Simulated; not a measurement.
| atom | x (Å) | y (Å) | z (Å) |
| --- | --- | --- | --- |
| N | -1.0975 | -0.3165 | -1.0979 |
| C | -0.1402 | -0.4779 | -0.0486 |
| O | 0.8391 | -1.4568 | -0.3844 |
| O | -0.7774 | -0.9459 | 1.1268 |
| Si | 0.8118 | 1.1720 | 0.3096 |
| Cl | -0.4620 | 2.5212 | 1.2860 |
| H | -0.6564 | 0.0428 | -1.9536 |
| H | -1.5028 | -1.2396 | -1.3191 |
| H | 1.2350 | -1.7607 | 0.4575 |
| H | -1.4444 | -0.2705 | 1.3649 |
| H | 1.9465 | 0.8621 | 1.2415 |
| H | 1.3256 | 1.8146 | -0.9486 |

These are results of an electronic-structure code, RKS PBE/def2-SVP, not measurements.

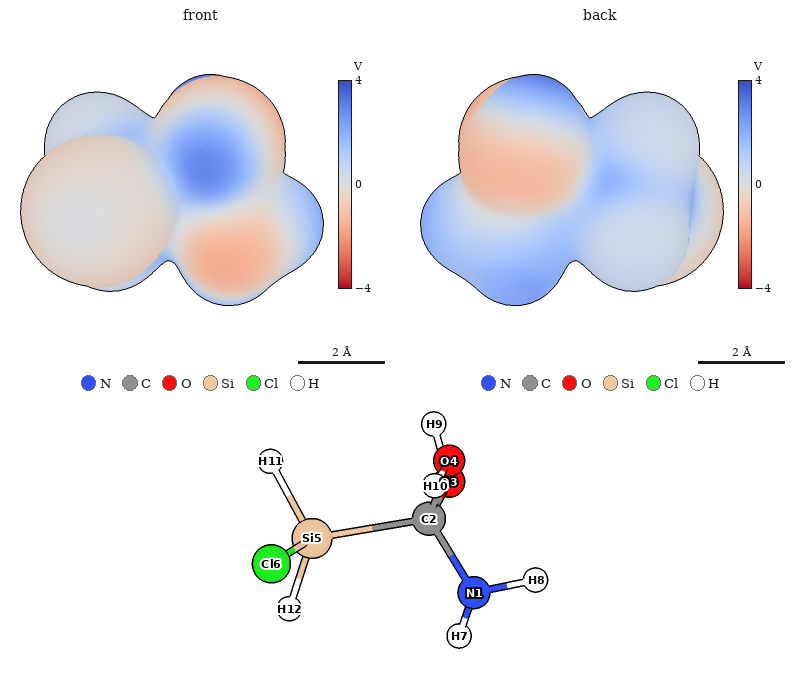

CH6ClNO2Si. The molecular electrostatic potential painted on the density surface at 0.004 e/bohr³, seen from the front and from behind; the colour scale runs from red (negative) to blue (positive). The bare structure is drawn below in the same view.

Q: Which sites attract a positive test charge, and which a negative one?

A: A positive charge is drawn to the negative regions and a negative charge to the positive ones. The most negative region (about −1.5 V) lies over N1, the most positive (about +3.0 V) over H9 and H10. N1 is a likely acceptor of a hydrogen bond.

The PBE/def2-SVP relaxation behind this (12 atoms in its input) needed 66 s of wall time on 2 threads of Arm Neoverse V1, with a peak memory of 0.19 GiB. Command: `dft run input.yaml --threads 2 --pin off --max-ram 3072MiB --backend cpu --events-out ev --progress --plain --runs-dir out`. The host was shared, and the program was a development build.
